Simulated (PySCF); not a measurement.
**Run report: C2H5BrSi2, geometry relaxation**

System: C2H5BrSi2, SMILES [SiH3]C#C[SiH2]Br.
Method: PBE0-D3(BJ)/def2-SVP geometry optimisation, gas phase (PySCF 2.14.0).

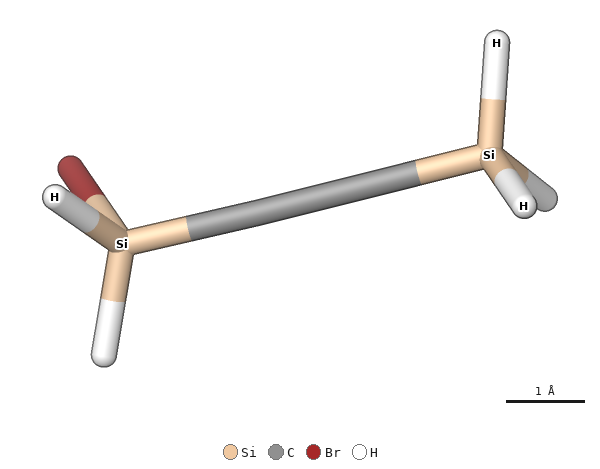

Figure 1. The structure as given in the input (stick view, seen at a tilt).

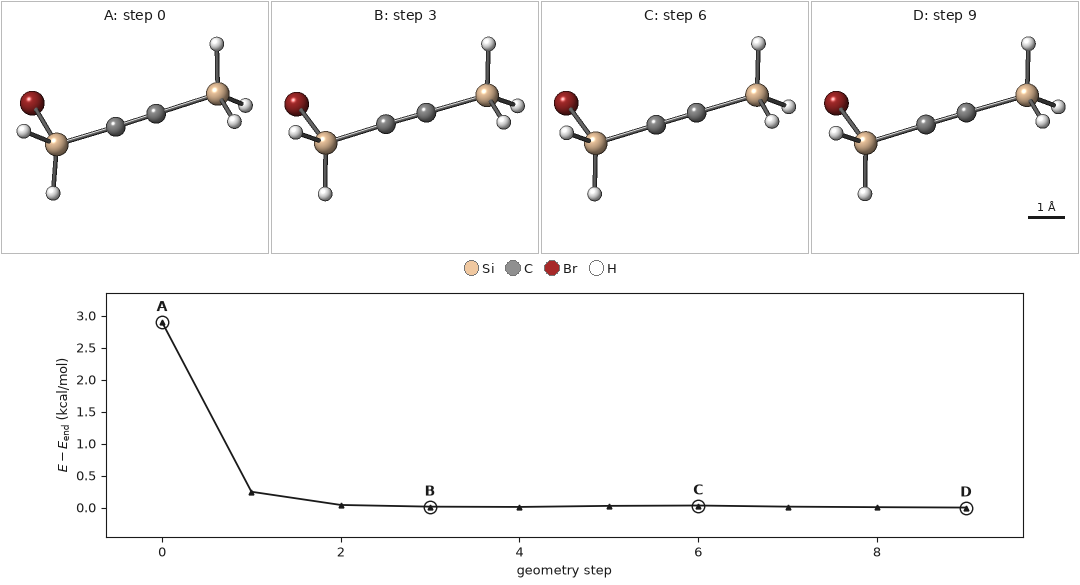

Figure 2. Frames of the relaxation (ball-and-stick view, seen at a tilt) above the curves, on which the letters mark them (steps are counted from 0).

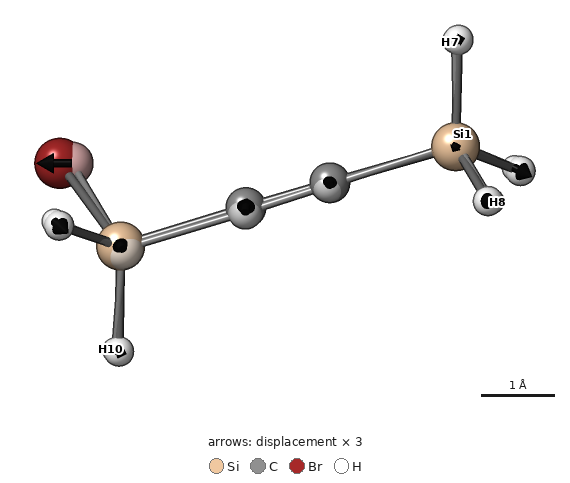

Figure 3. Start (faint) and end (solid) with the displacements as black arrows, magnified 3 times (ball-and-stick view, seen at a tilt). The two geometries are laid on each other by the best rigid fit. Br5 moves most after the best rigid fit: 0.17 Å. Largest moves by element: Br 0.17 Å, H 0.11 Å, C 0.11 Å, Si 0.08 Å. Distances before and after: Si1–H7 1.443 → 1.491 Å, C3–Si4 1.787 → 1.827 Å, Si1–C2 1.878 → 1.839 Å, Si1–H8 1.464 → 1.491 Å. Among the angles that change: Br5–Si4–H9 103.5° → 108.0°, C3–Si4–H9 113.1° → 109.6°, C2–Si1–H6 105.9° → 109.4°. After 9 geometry steps the energy has fallen by 2.90 kcal/mol. The largest force component goes from 1.4 to 0.021 eV/Å. (Atoms are counted from 1 in the order of the input.)

The input that produced these results follows, with the program's output.

Input
```
{"job": {"xc": "PBE0", "basis": "def2-SVP", "d3": "d3bj", "grid": 1, "maxiter": 30, "shake": 0.01, "kind": "geom"}, "charge": 0, "multiplicity": 1}
Si     2.489430     0.217000     0.270100
C      0.641770     0.035340    -0.012820
C     -0.560750    -0.098930    -0.209850
Si    -2.322210    -0.285800    -0.446000
Br    -3.316480     0.249480     1.489270
H      2.709880     1.645420     0.620180
H      2.870210    -0.673270     1.340010
H      3.142680    -0.101400    -1.000790
H     -2.727140    -1.669570    -0.666350
H     -2.876950     0.660800    -1.404790
```

The first line tells a small driver script what to run in PySCF; the rest is the geometry in Å.

Command:
```bash
OMP_NUM_THREADS=1 python <driver script> task.json out
```

What the program printed
```
step   0  E = -3231.15670117  max force = 0.027926
step   1  E = -3231.16092629  max force = 0.004924
step   2  E = -3231.16125556  max force = 0.001645
step   3  E = -3231.16129786  max force = 0.000664
step   4  E = -3231.16130508  max force = 0.000775
step   5  E = -3231.16127837  max force = 0.002007
step   6  E = -3231.16126926  max force = 0.001748
step   7  E = -3231.16129777  max force = 0.000555
step   8  E = -3231.16131062  max force = 0.000469
step   9  E = -3231.16132030  max force = 0.000408
optimisation converged
```

Trajectory as extended XYZ (Å, eV, eV/Å), 10 frames, from step=0 to step=9
```
10
Properties=species:S:1:pos:R:3:forces:R:3 step=0 energy=-87924.25229
Si    2.4894    0.2170    0.2701   -1.4360   0.7072  -0.4711
C     0.6418    0.0353   -0.0128    0.4868  -0.0539   0.0483
C    -0.5607   -0.0989   -0.2099    1.0104   0.0722  -0.0141
Si   -2.3222   -0.2858   -0.4460   -0.8130   0.2070   0.9389
Br   -3.3165    0.2495    1.4893   -0.0175   0.0157   0.0655
H     2.7099    1.6454    0.6202    0.1494   0.0226   0.0735
H     2.8702   -0.6733    1.3400    0.3418  -0.5514   0.6557
H     3.1427   -0.1014   -1.0008    0.3384  -0.1555  -0.3646
H    -2.7271   -1.6696   -0.6663    0.0025  -0.5120  -0.3498
H    -2.8769    0.6608   -1.4048   -0.0628   0.2481  -0.5823
10
Properties=species:S:1:pos:R:3:forces:R:3 step=1 energy=-87924.36726
Si    2.4636    0.2549    0.0755   -0.0909  -0.1932   0.2532
C     0.6326    0.0361   -0.0085    0.2243   0.1320  -0.0670
C    -0.5838   -0.0877   -0.0578   -0.0019   0.0033   0.0507
Si   -2.3896   -0.2873   -0.2188    0.0113  -0.0126  -0.1029
Br   -3.4308    0.2015    1.6845    0.0304  -0.0230  -0.0349
H     2.7934    1.6613    0.4335   -0.0366   0.0592  -0.0273
H     2.9653   -0.6550    1.1526    0.0357   0.0532  -0.0969
H     3.0944   -0.0996   -1.2265   -0.0509  -0.0046  -0.0320
H    -2.6840   -1.6974   -0.5730   -0.0540  -0.0649   0.0284
H    -2.8695    0.6262   -1.2872   -0.0675   0.0508   0.0286
10
Properties=species:S:1:pos:R:3:forces:R:3 step=2 energy=-87924.37622
Si    2.4635    0.2553    0.0945    0.0165  -0.0368   0.0846
C     0.6399    0.0442   -0.0090   -0.0311   0.0448   0.0024
C    -0.5765   -0.0840   -0.0688    0.0076  -0.0120  -0.0174
Si   -2.3840   -0.2944   -0.2364    0.0049  -0.0204  -0.0722
Br   -3.4083    0.1884    1.6743   -0.0082  -0.0029   0.0391
H     2.7794    1.6704    0.4398   -0.0106   0.0098  -0.0152
H     2.9857   -0.6480    1.1609    0.0156   0.0083  -0.0246
H     3.0777   -0.0978   -1.2164   -0.0065   0.0010  -0.0133
H    -2.6928   -1.7082   -0.5775    0.0107   0.0027   0.0004
H    -2.8929    0.6269   -1.2871    0.0010   0.0055   0.0161
10
Properties=species:S:1:pos:R:3:forces:R:3 step=3 energy=-87924.37737
Si    2.4622    0.2597    0.1070    0.0071   0.0087  -0.0035
C     0.6387    0.0520   -0.0063   -0.0191   0.0144   0.0341
C    -0.5768   -0.0808   -0.0745    0.0001  -0.0114  -0.0304
Si   -2.3827   -0.3009   -0.2475   -0.0027  -0.0044  -0.0055
Br   -3.4038    0.1722    1.6704   -0.0018  -0.0109   0.0059
H     2.7733    1.6781    0.4441   -0.0003  -0.0003  -0.0022
H     2.9943   -0.6408    1.1686   -0.0010  -0.0049   0.0031
H     3.0703   -0.0935   -1.2078    0.0041   0.0034   0.0026
H    -2.6841   -1.7161   -0.5884    0.0094   0.0042  -0.0095
H    -2.8998    0.6230   -1.2913    0.0040   0.0012   0.0053
10
Properties=species:S:1:pos:R:3:forces:R:3 step=4 energy=-87924.37757
Si    2.4604    0.2686    0.1189   -0.0013   0.0212  -0.0398
C     0.6368    0.0614   -0.0010   -0.0057  -0.0008   0.0389
C    -0.5773   -0.0779   -0.0787    0.0019  -0.0075  -0.0290
Si   -2.3808   -0.3097   -0.2589   -0.0038   0.0039   0.0293
Br   -3.4062    0.1481    1.6619    0.0000  -0.0148  -0.0137
H     2.7694    1.6886    0.4509    0.0037  -0.0023   0.0073
H     2.9947   -0.6309    1.1796   -0.0077  -0.0054   0.0140
H     3.0681   -0.0856   -1.1962    0.0065   0.0040   0.0098
H    -2.6702   -1.7259   -0.6046    0.0042   0.0010  -0.0153
H    -2.9032    0.6162   -1.2977    0.0022   0.0008  -0.0016
10
Properties=species:S:1:pos:R:3:forces:R:3 step=5 energy=-87924.37684
Si    2.4527    0.3055    0.1624   -0.0173   0.0398  -0.1032
C     0.6303    0.0940    0.0214    0.0257  -0.0369   0.0274
C    -0.5780   -0.0697   -0.0908    0.0021   0.0046  -0.0094
Si   -2.3718   -0.3437   -0.3009   -0.0047   0.0158   0.0936
Br   -3.4257    0.0529    1.6203    0.0069  -0.0143  -0.0520
H     2.7554    1.7295    0.4821    0.0088  -0.0057   0.0297
H     2.9868   -0.5904    1.2252   -0.0194  -0.0017   0.0355
H     3.0668   -0.0528   -1.1497    0.0081   0.0049   0.0233
H    -2.6165   -1.7614   -0.6709   -0.0079  -0.0062  -0.0279
H    -2.9083    0.5892   -1.3250   -0.0023  -0.0003  -0.0170
10
Properties=species:S:1:pos:R:3:forces:R:3 step=6 energy=-87924.37659
Si    2.4474    0.3290    0.1887   -0.0169   0.0324  -0.0899
C     0.6270    0.1086    0.0350    0.0329  -0.0432   0.0035
C    -0.5772   -0.0690   -0.0969   -0.0001   0.0085   0.0089
Si   -2.3651   -0.3645   -0.3268   -0.0046   0.0136   0.0841
Br   -3.4421   -0.0025    1.5876    0.0095  -0.0056  -0.0472
H     2.7442    1.7542    0.5079    0.0057  -0.0046   0.0320
H     2.9755   -0.5645    1.2570   -0.0181   0.0031   0.0334
H     3.0727   -0.0297   -1.1178    0.0053   0.0041   0.0216
H    -2.5861   -1.7812   -0.7152   -0.0102  -0.0070  -0.0268
H    -2.9046    0.5726   -1.3453   -0.0035  -0.0012  -0.0195
10
Properties=species:S:1:pos:R:3:forces:R:3 step=7 energy=-87924.37737
Si    2.4466    0.3338    0.1921   -0.0039   0.0080  -0.0277
C     0.6285    0.1031    0.0356    0.0165  -0.0239  -0.0192
C    -0.5755   -0.0756   -0.0977   -0.0013   0.0057   0.0169
Si   -2.3636   -0.3677   -0.3309   -0.0012   0.0031   0.0285
Br   -3.4484   -0.0067    1.5765    0.0017  -0.0007  -0.0163
H     2.7385    1.7583    0.5189   -0.0017  -0.0010   0.0212
H     2.9672   -0.5589    1.2660   -0.0071   0.0097   0.0156
H     3.0834   -0.0218   -1.1088    0.0017   0.0021   0.0086
H    -2.5878   -1.7827   -0.7260   -0.0043  -0.0013  -0.0168
H    -2.8972    0.5712   -1.3516   -0.0004  -0.0018  -0.0110
10
Properties=species:S:1:pos:R:3:forces:R:3 step=8 energy=-87924.37772
Si    2.4463    0.3362    0.1956    0.0022  -0.0015  -0.0030
C     0.6300    0.0966    0.0338    0.0033  -0.0129  -0.0241
C    -0.5740   -0.0821   -0.0998   -0.0010   0.0043   0.0175
Si   -2.3629   -0.3693   -0.3345    0.0011  -0.0030   0.0021
Br   -3.4501   -0.0073    1.5701   -0.0017   0.0014  -0.0033
H     2.7309    1.7611    0.5271   -0.0045  -0.0003   0.0145
H     2.9636   -0.5546    1.2729   -0.0019   0.0100   0.0092
H     3.0917   -0.0162   -1.1016    0.0009   0.0023   0.0036
H    -2.5919   -1.7828   -0.7332   -0.0001   0.0012  -0.0112
H    -2.8920    0.5714   -1.3562    0.0018  -0.0014  -0.0052
10
Properties=species:S:1:pos:R:3:forces:R:3 step=9 energy=-87924.37798
Si    2.4457    0.3380    0.1999    0.0038  -0.0059   0.0056
C     0.6312    0.0906    0.0314   -0.0006  -0.0059  -0.0210
C    -0.5727   -0.0880   -0.1025   -0.0020   0.0030   0.0148
Si   -2.3622   -0.3709   -0.3387    0.0019  -0.0060  -0.0093
Br   -3.4504   -0.0077    1.5648   -0.0029   0.0016   0.0007
H     2.7224    1.7638    0.5348   -0.0049   0.0001   0.0103
H     2.9617   -0.5506    1.2798   -0.0004   0.0086   0.0067
H     3.0989   -0.0111   -1.0942    0.0009   0.0031   0.0020
H    -2.5954   -1.7829   -0.7402    0.0020   0.0014  -0.0077
H    -2.8877    0.5717   -1.3608    0.0023  -0.0002  -0.0021
```

Results in brief

- outcome: converged
- total energy: −3231.161320 hartree
- dipole moment: 1.53 D
- point group: C1
- hardware: 1 CPU thread, shared host
- wall time: 91 s
- peak memory: 0.51 GiB

Hardware: one thread of Intel Xeon Platinum 8488C. The machine was shared with other jobs.
